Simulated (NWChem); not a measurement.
**BOP-D3(BJ)/LANL2DZ (core potential) run of [C9H8BiF3NO2]+**

Aim: the energy difference between two shapes of [C9H8BiF3NO2]+ at BOP-D3(BJ)/LANL2DZ (core potential), from 2 runs. 

Program for the calculation: NWChem 7.3.0.

### 1 The molecule

[C9H8BiF3NO2]+ has 24 atoms, charge +1, and is taken as a singlet. Geometry: a GFN2-xTB relaxation, a rough one for these elements and not checked as a minimum.

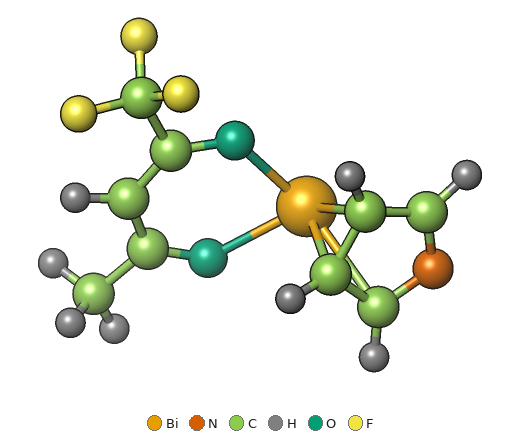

Viewed from a chosen angle; bismuth amber, nitrogen orange, carbon green, hydrogen grey, oxygen teal, fluorine yellow.

### 2 The energy at BOP-D3(BJ)/LANL2DZ (core potential)

File c9h8bif3no2.nw:

```
start c9h8bif3no2
title "C9H8BiF3NO2"
memory stack 1160 mb heap 290 mb global 1450 mb
charge 1

geometry noautosym nocenter
zmatrix
  Bi
  N 1 r2
  C 2 r3 1 a3
  C 3 r4 2 a4 1 d4
  C 4 r5 3 a5 2 d5
  C 2 r6 3 a6 4 d6
  H 3 r7 2 a7 6 d7
  H 4 r8 3 a8 7 d8
  H 5 r9 6 a9 2 d9
  H 6 r10 2 a10 3 d10
  O 1 r11 5 a11 9 d11
  C 11 r12 1 a12 5 d12
  C 12 r13 11 a13 1 d13
  C 12 r14 11 a14 1 d14
  C 14 r15 12 a15 11 d15
  C 15 r16 14 a16 12 d16
  F 16 r17 15 a17 14 d17
  F 16 r18 17 a18 15 d18
  F 16 r19 18 a19 17 d19
  O 15 r20 14 a20 12 d20
  H 13 r21 12 a21 11 d21
  H 13 r22 21 a22 12 d22
  H 13 r23 21 a23 22 d23
  H 14 r24 15 a24 20 d24
variables
  r2 2.861001
  r3 1.341672
  a3 73.35533
  r4 1.401723
  a4 112.10321
  d4 55.38931
  r5 1.45449
  a5 105.16726
  d5 -0.43795
  r6 1.324732
  a6 108.06938
  d6 -0.51171
  r7 1.074167
  a7 120.2043
  d7 177.37803
  r8 1.072485
  a8 127.91883
  d8 -6.34718
  r9 1.073118
  a9 126.69457
  d9 -161.01575
  r10 1.074023
  a10 121.4953
  d10 -174.4331
  r11 2.26783
  a11 97.51337
  d11 -27.31915
  r12 1.265081
  a12 129.84094
  d12 83.93417
  r13 1.484989
  a13 117.31004
  d13 -176.3176
  r14 1.417243
  a14 125.16454
  d14 3.86499
  r15 1.367174
  a15 124.89645
  d15 3.80781
  r16 1.54604
  a16 118.81092
  d16 178.0458
  r17 1.330609
  a17 110.38242
  d17 -108.99338
  r18 1.330132
  a18 107.99161
  d18 -123.11052
  r19 1.331479
  a19 107.93651
  d19 116.79034
  r20 1.284405
  a20 129.90793
  d20 -0.81782
  r21 1.086504
  a21 110.73483
  d21 -1.9283
  r22 1.089878
  a22 109.67398
  d22 -121.08995
  r23 1.089556
  a23 109.88958
  d23 -117.20769
  r24 1.078394
  a24 118.02619
  d24 -179.01089
end
end

basis spherical
* library "lanl2dz ecp"
end

ecp
Bi library "lanl2dz ecp"
end

dft
xc bop
disp vdw 4
grid fine
convergence energy 1e-06
maxiter 100
mulliken
end

task dft energy
```

Started as:

```console
nwchem c9h8bif3no2.nw > c9h8bif3no2.out
```

What it wrote, cut to the lines that bear on the results:

```text
[...]
          Wavefunction type:  closed shell.
          No. of atoms     :    24
          No. of electrons :   116
[...]
          Charge           :     1
          Spin multiplicity:     1
[...]
          AO basis - number of functions:   159
[...]
              XC Information
              --------------
                          BOP Method XC Functional
                    Becke 1988 Exchange Functional  1.000
                  OP_Becke88 Correlation Potential  1.000
[...]
 d= 0,ls=0.0,diis     1   -856.9609290797 -1.92D+03  3.06D-02  3.87D+00    15.0
[...]
 d= 0,ls=0.0,diis    12   -857.4349750037 -9.90D-08  1.95D-06  9.39D-08   130.7
         Total DFT energy =     -857.434975003722
      One electron energy =    -3266.805782074628
           Coulomb energy =     1456.741509626953
    Exchange-Corr. energy =     -108.240081274700
 Nuclear repulsion energy =     1060.973645226114
    Dispersion correction =       -0.104266507461
[...]
      Total Density - Mulliken Population Analysis
     ---------------------------------------------
    Atom       Charge   Shell Charges
 -----------   ------   -------------------------------------------------------
    1 Bi   5     3.71   0.85  1.22  1.33  0.31
    2 N    7     6.95   2.00  0.89  0.73  2.95  0.37
    3 C    6     6.30   2.00  0.77  0.52  2.62  0.40
    4 C    6     6.29   2.00  0.75  0.55  2.64  0.35
    5 C    6     6.46   2.00  0.74  0.59  2.66  0.46
    6 C    6     6.33   2.00  0.76  0.53  2.62  0.42
    7 H    1     0.69   0.52  0.17
    8 H    1     0.67   0.52  0.15
    9 H    1     0.66   0.52  0.14
   10 H    1     0.68   0.52  0.16
[...]
```

Wall time 2.2 min (1 thread of Intel Xeon Platinum 8488C (Sapphire Rapids), shared host); peak memory 0.15 GiB.

### 3 The distorted shape at the same level

File run.xyz:

```xyz
24
C9H8BiF3NO2
Bi     1.226003     0.419761     1.235350
N      3.974849     1.094139     0.552730
C      3.867626    -0.281724     0.456215
C      2.796528    -0.784083    -0.276907
C      2.219871     0.470715    -0.909396
C      2.993911     1.569453    -0.243564
H      4.547497    -0.867570     1.095793
H      2.505757    -1.747981    -0.568678
H      1.458750     0.545493    -1.766843
H      2.937655     2.545666    -0.606745
O     -0.620463     1.631423     0.720790
C     -1.786887     1.062018     0.206267
C     -2.815340     2.214287    -0.128162
C     -2.043173    -0.220966    -0.075141
C     -1.253793    -1.340829     0.338493
C     -1.738839    -2.757527     0.020387
F     -2.063826    -3.367464     1.142798
F     -2.813875    -2.676285    -0.764562
F     -0.760795    -3.463147    -0.703199
O     -0.161812    -1.222266     0.863617
H     -2.470604     3.220583     0.284253
H     -3.056924     2.090502    -1.075595
H     -3.750748     1.892505     0.352951
H     -3.073139    -0.375963    -0.483145
```

File run.py:

```python
from ase.io import read
from ase.calculators.nwchem import NWChem

mol = read('run.xyz')

calc = NWChem(
    label='run',
    theory='dft',
    memory='2900 mb',
    basis='"lanl2dz ecp"',
    basispar='spherical',
    charge=1,
    ecp={'Bi library': '"lanl2dz ecp"'},
    dft={'xc': 'bop', 'mult': '1', 'disp': 'vdw 4', 'grid': 'fine', 'convergence': 'energy 1e-06', 'iterations': '100', 'mulliken': None, 'print': 'low'},
    task='energy',
)
mol.calc = calc

e = mol.get_potential_energy()
print(f"E = {e:.6f} eV")
```

Started as:

```console
export ASE_NWCHEM_COMMAND="nwchem PREFIX.nwi > PREFIX.nwo"
python run.py
```

What it wrote:

```text
E = -23330.958556 eV
```

The calculator wrote run.nwi:

```
title "run"

permanent_dir run

scratch_dir run

start run

geometry units angstrom nocenter noautosym noautoz
  Bi 1.2260030000000000e+00 4.1976100000000000e-01 1.2353499999999999e+00
  N  3.9748489999999999e+00 1.0941390000000000e+00 5.5273000000000005e-01
  C  3.8676260000000000e+00 -2.8172399999999997e-01 4.5621499999999998e-01
  C  2.7965279999999999e+00 -7.8408299999999997e-01 -2.7690700000000001e-01
  C  2.2198709999999999e+00 4.7071499999999999e-01 -9.0939599999999998e-01
  C  2.9939110000000002e+00 1.5694530000000000e+00 -2.4356400000000000e-01
  H  4.5474969999999999e+00 -8.6756999999999995e-01 1.0957930000000000e+00
  H  2.5057570000000000e+00 -1.7479810000000000e+00 -5.6867800000000002e-01
  H  1.4587500000000000e+00 5.4549300000000001e-01 -1.7668429999999999e+00
  H  2.9376549999999999e+00 2.5456660000000002e+00 -6.0674499999999998e-01
  O  -6.2046299999999999e-01 1.6314230000000001e+00 7.2079000000000004e-01
  C  -1.7868869999999999e+00 1.0620179999999999e+00 2.0626700000000001e-01
  C  -2.8153400000000000e+00 2.2142870000000001e+00 -1.2816200000000000e-01
  C  -2.0431729999999999e+00 -2.2096600000000000e-01 -7.5140999999999999e-02
  C  -1.2537929999999999e+00 -1.3408290000000000e+00 3.3849299999999999e-01
  C  -1.7388390000000000e+00 -2.7575270000000001e+00 2.0386999999999999e-02
  F  -2.0638260000000002e+00 -3.3674640000000000e+00 1.1427980000000000e+00
  F  -2.8138749999999999e+00 -2.6762850000000000e+00 -7.6456199999999996e-01
  F  -7.6079500000000000e-01 -3.4631470000000002e+00 -7.0319900000000002e-01
  O  -1.6181200000000001e-01 -1.2222660000000001e+00 8.6361699999999997e-01
  H  -2.4706039999999998e+00 3.2205830000000000e+00 2.8425299999999998e-01
  H  -3.0569240000000000e+00 2.0905019999999999e+00 -1.0755950000000001e+00
  H  -3.7507480000000002e+00 1.8925050000000001e+00 3.5295100000000001e-01
  H  -3.0731389999999998e+00 -3.7596299999999999e-01 -4.8314499999999999e-01
end

charge 1

memory 2900 mb

basis spherical noprint
   * library "lanl2dz ecp"
end

ecp
  Bi library "lanl2dz ecp"
end
dft
  xc bop
  mult 1
  disp vdw 4
  grid fine
  convergence energy 1e-06
  iterations 100
  mulliken
  print low
end

task dft energy
```

run.nwo, cut to the lines that bear on the results:

```text
[...]
 d= 0,ls=0.0,diis     1   -856.8926946451 -1.91D+03  3.40D-02  4.03D+00    14.9
[...]
 d= 0,ls=0.0,diis    12   -857.3969196337 -6.61D-07  6.11D-06  8.69D-07   133.8
         Total DFT energy =     -857.396919633729
      One electron energy =    -3242.767007766073
           Coulomb energy =     1444.522567178280
    Exchange-Corr. energy =     -108.053173526432
 Nuclear repulsion energy =     1049.004278870127
    Dispersion correction =       -0.103584389631
[...]
      Total Density - Mulliken Population Analysis
     ---------------------------------------------
    Atom       Charge   Shell Charges
 -----------   ------   -------------------------------------------------------
    1 Bi   5     3.73   0.85  1.22  1.34  0.32
    2 N    7     6.98   2.00  0.90  0.78  2.89  0.40
    3 C    6     6.23   2.00  0.77  0.51  2.58  0.37
    4 C    6     6.36   2.00  0.75  0.56  2.64  0.41
    5 C    6     6.36   2.00  0.74  0.65  2.56  0.41
    6 C    6     6.37   2.00  0.76  0.54  2.61  0.46
    7 H    1     0.71   0.51  0.20
    8 H    1     0.64   0.53  0.12
    9 H    1     0.70   0.49  0.21
   10 H    1     0.67   0.53  0.14
[...]
```

Wall time 2.3 min (1 thread of Intel Xeon Platinum 8488C (Sapphire Rapids), shared host); peak memory 0.14 GiB.

### 4 Results

Level: BOP-D3(BJ)/LANL2DZ (core potential).

| quantity | value |
| --- | --- |
| first shape: total energy | -857.43498 Eh |
| first shape: HOMO energy | -10.10 eV |
| first shape: LUMO energy | -7.12 eV |
| first shape: HOMO–LUMO gap | 2.98 eV |
| first shape: dispersion energy | -273.75 kJ/mol |
| distorted shape: total energy | -857.39692 Eh |
| distorted shape: dispersion energy | -271.96 kJ/mol |
| energy change with the atoms displaced | 1.036 eV |

What this shows: With the atoms displaced the energy rises by 1.04 eV (24 kcal/mol). The first shape isn't relaxed at this level, so the change isn't measured from a minimum. Mulliken charges (distorted shape) run from -0.69 on C13 to +1.27 on Bi1.
